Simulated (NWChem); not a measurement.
# CH2NOSi (charge −1): single-point calculation (part 1 of 3)

CH2NOSi, charge −1, computed with CCSD(T)/6-311+G**, RHF (NWChem 7.3.0).

The geometry is that of the parent species in another charge or spin state. The geometry comes from this level: PBE0-D4/def2-TZVP.

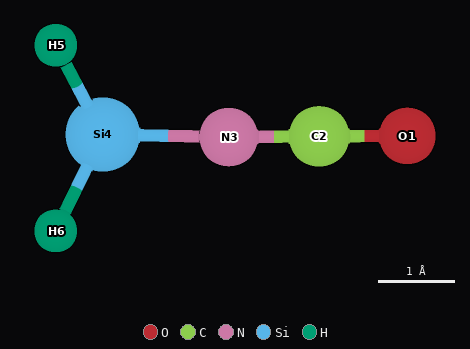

The structure as given in the input (ball-and-stick view, seen on its broad side; atoms are numbered from 1 in the order of the input).

**The input**
```
start m1
title "CH2NOSi"
memory total 2200 mb
charge -1
geometry noautosym nocenter noautoz
   O     1.089700   -2.025700    1.610400
   C     0.648500   -1.177800    0.945400
   N     0.216300   -0.284900    0.279200
   Si   -0.683300    0.591600   -0.875300
   H     0.261300    1.214200   -1.839100
   H    -1.490500    1.618700   -0.166800
end
basis spherical bse
   * library 6-311+G**
end
scf
   thresh 1e-08
   maxiter 80
   print medium
end
ccsd
   freeze core 8
   maxiter 60
end
task ccsd(t) energy
```

Hardware: 1 thread of AMD EPYC (Zen 5), 32 GiB of memory available, shared host.

Run as:
```bash
nwchem m1.nw > m1.out
```

**Output**
```
Northwest Computational Chemistry Package (NWChem) 7.3.0
             --------------------------------------------------------

           Job information
           ---------------

    nwchem branch   = 7.3.0
    use scalapack   = T
    input           = m1.nw
    prefix          = m1.
    data base       = ./m1.db
    status          = startup
    nproc           =        1

           Memory information
           ------------------

    heap     =     72089600 doubles =      550.0 Mbytes
    stack    =     72089597 doubles =      550.0 Mbytes
    global   =    144179200 doubles =     1100.0 Mbytes (distinct from heap & stack)
    total    =    288358397 doubles =     2200.0 Mbytes
    verify   = yes
    hardfail = no

           Directory information
           ---------------------

  0 permanent = .
  0 scratch   = .

                                NWChem Input Module
                                -------------------

                                      CH2NOSi
                                      -------

 Scaling coordinates for geometry "geometry" by  1.889725989
 (inverse scale =  0.529177249)

                             Geometry "geometry" -> ""
                             -------------------------

 Output coordinates in angstroms (scale by  1.889725989 to convert to a.u.)

  No.       Tag          Charge          X              Y              Z
 ---- ---------------- ---------- -------------- -------------- --------------
    1 O                    8.0000     1.08970000    -2.02570000     1.61040000
    2 C                    6.0000     0.64850000    -1.17780000     0.94540000
    3 N                    7.0000     0.21630000    -0.28490000     0.27920000
    4 Si                  14.0000    -0.68330000     0.59160000    -0.87530000
    5 H                    1.0000     0.26130000     1.21420000    -1.83910000
    6 H                    1.0000    -1.49050000     1.61870000    -0.16680000

      Atomic Mass
      -----------

      O                 15.994910
      C                 12.000000
      N                 14.003070
      Si                27.976930
      H                  1.007825

 Effective nuclear repulsion energy (a.u.)     130.1383227374

            Nuclear Dipole moment (a.u.)
            ----------------------------
        X                 Y               Z
 ---------------- ---------------- ----------------
     6.2876852818   -26.7422683548    11.8105984560

            XYZ format geometry
            -------------------
     6
 geometry
 O                     1.08970000    -2.02570000     1.61040000
 C                     0.64850000    -1.17780000     0.94540000
 N                     0.21630000    -0.28490000     0.27920000
 Si                   -0.68330000     0.59160000    -0.87530000
 H                     0.26130000     1.21420000    -1.83910000
 H                    -1.49050000     1.61870000    -0.16680000

 ==============================================================================
                                internuclear distances
 ------------------------------------------------------------------------------
       center one      |      center two      | atomic units |  angstroms
 ------------------------------------------------------------------------------
    2 C                |   1 O                |     2.20039  |     1.16440
    3 N                |   2 C                |     2.25812  |     1.19494
    4 Si               |   3 N                |     3.22385  |     1.70599
    5 H                |   4 Si               |     2.80852  |     1.48621
    6 H                |   4 Si               |     2.80831  |     1.48610
 ------------------------------------------------------------------------------
                         number of included internuclear distances:          5
 ==============================================================================

 ==============================================================================
                                 internuclear angles
 ------------------------------------------------------------------------------
        center 1       |       center 2       |       center 3       |  degrees
 ------------------------------------------------------------------------------
    1 O                |   2 C                |   3 N                |   178.34
    2 C                |   3 N                |   4 Si               |   162.16
    3 N                |   4 Si               |   5 H                |   108.60
    3 N                |   4 Si               |   6 H                |   108.60
    5 H                |   4 Si               |   6 H                |   111.40
 ------------------------------------------------------------------------------
                            number of included internuclear angles:          5
 ==============================================================================

 Summary of "ao basis" -> "" (spherical)
 ------------------------------------------------------------------------------
       Tag                 Description            Shells   Functions and Types
 ---------------- ------------------------------  ------  ---------------------
 *                         6-311+G**                  on all atoms

                      Basis "ao basis" -> "ao basis" (spherical)
                      -----
  [basis functions not shown]

 Summary of "ao basis" -> "ao basis" (spherical)
 ------------------------------------------------------------------------------
       Tag                 Description            Shells   Functions and Types
 ---------------- ------------------------------  ------  ---------------------
 O                         6-311+G**                10       22   5s4p1d
 C                         6-311+G**                10       22   5s4p1d
 N                         6-311+G**                10       22   5s4p1d
 Si                        6-311+G**                14       30   7s6p1d
 H                         6-311+G**                 4        6   3s1p

                                 NWChem SCF Module
                                 -----------------

                                      CH2NOSi

  ao basis        = "ao basis"
  functions       =   108
  atoms           =     6
  closed shells   =    19
  open shells     =     0
  charge          =  -1.00
  wavefunction    = RHF
  input vectors   = atomic
  output vectors  = ./m1.movecs
  use symmetry    = F
  symmetry adapt  = F

 Summary of "ao basis" -> "ao basis" (spherical)
 ------------------------------------------------------------------------------
       Tag                 Description            Shells   Functions and Types
 ---------------- ------------------------------  ------  ---------------------
 O                         6-311+G**                10       22   5s4p1d
 C                         6-311+G**                10       22   5s4p1d
 N                         6-311+G**                10       22   5s4p1d
 Si                        6-311+G**                14       30   7s6p1d
 H                         6-311+G**                 4        6   3s1p

 Forming initial guess at       0.0s

      Superposition of Atomic Density Guess
      -------------------------------------

 Sum of atomic energies:        -456.59124415

 Renormalizing density from      37.00 to     38

      Non-variational initial energy
      ------------------------------

 Total energy =    -465.820508
 1-e energy   =    -910.736403
 2-e energy   =     314.777572
 HOMO         =       0.115852
 LUMO         =       0.177976

 Starting SCF solution at       0.3s

 ----------------------------------------------
         Quadratically convergent ROHF

 Convergence threshold     :          1.000E-08
 Maximum no. of iterations :           80
 Final Fock-matrix accuracy:          1.000E-10
 ----------------------------------------------

              iter       energy          gnorm     gmax       time
             ----- ------------------- --------- --------- --------
                 1     -457.1650656568  2.08D+00  5.94D-01      0.9
                 2     -457.3105696373  8.83D-01  3.47D-01      2.1
                 3     -457.3310501433  3.39D-01  8.44D-02      2.7
                 4     -457.3357930480  2.47D-02  6.66D-03      4.3
                 5     -457.3359761231  4.44D-04  1.31D-04      7.2
                 6     -457.3359761613  8.31D-08  2.29D-08     12.4
                 7     -457.3359761613  3.13D-10  6.41D-11     15.8

       Final RHF  results
       ------------------

         Total SCF energy =   -457.335976161330
      One-electron energy =   -895.900392141117
      Two-electron energy =    308.426093242405
 Nuclear repulsion energy =    130.138322737382

        Time for solution =     15.5s

             Final eigenvalues
             -----------------

              1
    1  -68.5713
    2  -20.4428
    3  -15.4075
    4  -11.2265
    5   -5.9166
    6   -4.0241
    7   -4.0222
    8   -4.0218
    9   -1.3069
   10   -1.0769
   11   -0.6443
   12   -0.5664
   13   -0.4894
   14   -0.4880
   15   -0.4020
   16   -0.3230
   17   -0.2998
   18   -0.2530
   19   -0.0417
   20    0.1809
   21    0.1912
   22    0.2035
   23    0.2147
   24    0.2272
   25    0.2371
   26    0.2397
   27    0.2738
   28    0.3473
   29    0.3533

                       ROHF Final Molecular Orbital Analysis
                       -------------------------------------

 Vector    9  Occ=2.000000D+00  E=-1.306859D+00
              MO Center=  9.6D-01, -1.8D+00,  1.4D+00, r^2= 5.0D-01
   Bfn.  Coefficient  Atom+Function         Bfn.  Coefficient  Atom+Function
  ----- ------------  ---------------      ----- ------------  ---------------
     6      0.482944  1 O  s                 10      0.367340  1 O  s
    28      0.267678  2 C  s                  2     -0.174752  1 O  s

 Vector   10  Occ=2.000000D+00  E=-1.076851D+00
              MO Center=  3.5D-01, -6.0D-01,  4.9D-01, r^2= 7.0D-01
   Bfn.  Coefficient  Atom+Function         Bfn.  Coefficient  Atom+Function
  ----- ------------  ---------------      ----- ------------  ---------------
    50      0.428172  3 N  s                 54      0.393433  3 N  s
    28      0.234522  2 C  s                 46     -0.167215  3 N  s

 Vector   11  Occ=2.000000D+00  E=-6.443445D-01
              MO Center=  1.1D-01, -2.3D-01,  1.6D-01, r^2= 2.0D+00
   Bfn.  Coefficient  Atom+Function         Bfn.  Coefficient  Atom+Function
  ----- ------------  ---------------      ----- ------------  ---------------
    71     -0.281634  4 Si s                 28      0.275103  2 C  s
    54     -0.269000  3 N  s                 32      0.190522  2 C  s
    50     -0.183574  3 N  s                 52     -0.175522  3 N  py
    53      0.169479  3 N  pz                70      0.166324  4 Si s
    10     -0.154353  1 O  s

 Vector   12  Occ=2.000000D+00  E=-5.663532D-01
              MO Center=  9.8D-01, -1.8D+00,  1.4D+00, r^2= 1.8D+00
   Bfn.  Coefficient  Atom+Function         Bfn.  Coefficient  Atom+Function
  ----- ------------  ---------------      ----- ------------  ---------------
    10      0.383796  1 O  s                  6      0.247336  1 O  s
     8     -0.238122  1 O  py                 9      0.195711  1 O  pz
    28     -0.169871  2 C  s                  4     -0.159994  1 O  py
    30      0.160760  2 C  py

 Vector   13  Occ=2.000000D+00  E=-4.894269D-01
              MO Center=  8.0D-01, -1.5D+00,  1.2D+00, r^2= 1.4D+00
   Bfn.  Coefficient  Atom+Function         Bfn.  Coefficient  Atom+Function
  ----- ------------  ---------------      ----- ------------  ---------------
     8      0.217669  1 O  py                 7      0.183660  1 O  px
    12      0.177378  1 O  py                30      0.153442  2 C  py
    11      0.151532  1 O  px                29      0.151394  2 C  px

 Vector   14  Occ=2.000000D+00  E=-4.880351D-01
              MO Center=  8.0D-01, -1.5D+00,  1.2D+00, r^2= 1.4D+00
   Bfn.  Coefficient  Atom+Function         Bfn.  Coefficient  Atom+Function
  ----- ------------  ---------------      ----- ------------  ---------------
     7      0.224585  1 O  px                 9     -0.215364  1 O  pz
    11      0.185532  1 O  px                13     -0.177925  1 O  pz
    29      0.174662  2 C  px                31     -0.167654  2 C  pz

 Vector   15  Occ=2.000000D+00  E=-4.020089D-01
              MO Center= -5.7D-01,  1.0D+00, -8.5D-01, r^2= 2.2D+00
   Bfn.  Coefficient  Atom+Function         Bfn.  Coefficient  Atom+Function
  ----- ------------  ---------------      ----- ------------  ---------------
    72      0.298255  4 Si s                 71      0.274012  4 Si s
    54     -0.215107  3 N  s                 98      0.192996  5 H  s
   104      0.192964  6 H  s                 70     -0.166658  4 Si s

 Vector   16  Occ=2.000000D+00  E=-3.230117D-01
              MO Center= -1.4D-02,  6.6D-02, -4.7D-02, r^2= 4.2D+00
   Bfn.  Coefficient  Atom+Function         Bfn.  Coefficient  Atom+Function
  ----- ------------  ---------------      ----- ------------  ---------------
    98      0.166287  5 H  s                104     -0.166464  6 H  s
    55      0.162394  3 N  px                51      0.156429  3 N  px
    57     -0.155459  3 N  pz

 Vector   17  Occ=2.000000D+00  E=-2.997947D-01
              MO Center=  4.8D-01, -8.1D-01,  6.8D-01, r^2= 2.2D+00
   Bfn.  Coefficient  Atom+Function         Bfn.  Coefficient  Atom+Function
  ----- ------------  ---------------      ----- ------------  ---------------
    56      0.230571  3 N  py                52      0.225988  3 N  py
    55      0.187924  3 N  px                51      0.171643  3 N  px
     8     -0.165646  1 O  py                12     -0.165648  1 O  py
     7     -0.152216  1 O  px                11     -0.151155  1 O  px

 Vector   18  Occ=2.000000D+00  E=-2.529785D-01
              MO Center= -9.6D-02,  2.6D-01, -1.8D-01, r^2= 4.3D+00
   Bfn.  Coefficient  Atom+Function         Bfn.  Coefficient  Atom+Function
  ----- ------------  ---------------      ----- ------------  ---------------
    99     -0.205195  5 H  s                105      0.205134  6 H  s
    98     -0.196027  5 H  s                104      0.195922  6 H  s
    55      0.190536  3 N  px                57     -0.182172  3 N  pz
    51      0.168042  3 N  px                53     -0.160581  3 N  pz

 Vector   19  Occ=2.000000D+00  E=-4.165623D-02
              MO Center= -9.7D-01,  1.9D-01, -1.1D+00, r^2= 3.7D+00
   Bfn.  Coefficient  Atom+Function         Bfn.  Coefficient  Atom+Function
  ----- ------------  ---------------      ----- ------------  ---------------
    72      0.436117  4 Si s                 83     -0.263284  4 Si py
    82     -0.210783  4 Si px                71      0.193279  4 Si s
    90     -0.184558  4 Si py                86     -0.164292  4 Si py
    85     -0.161709  4 Si px                84     -0.157119  4 Si pz

 Vector   20  Occ=0.000000D+00  E= 1.808866D-01
              MO Center=  1.2D+00, -1.2D+00,  1.5D+00, r^2= 1.4D+01
   Bfn.  Coefficient  Atom+Function         Bfn.  Coefficient  Atom+Function
  ----- ------------  ---------------      ----- ------------  ---------------
    14      2.836553  1 O  s                 88     -2.483098  4 Si s
    39     -1.811421  2 C  pz                58     -1.738769  3 N  s
    38      1.673025  2 C  py                37     -1.346163  2 C  px
    36      1.275122  2 C  s                 91     -1.009348  4 Si pz
    89     -0.785780  4 Si px                90      0.772773  4 Si py
```

The NWChem run behind this (6 atoms in its input) took 2.7 min of wall time on one thread of AMD EPYC 9R45 (Zen 5). The machine was shared with other jobs.
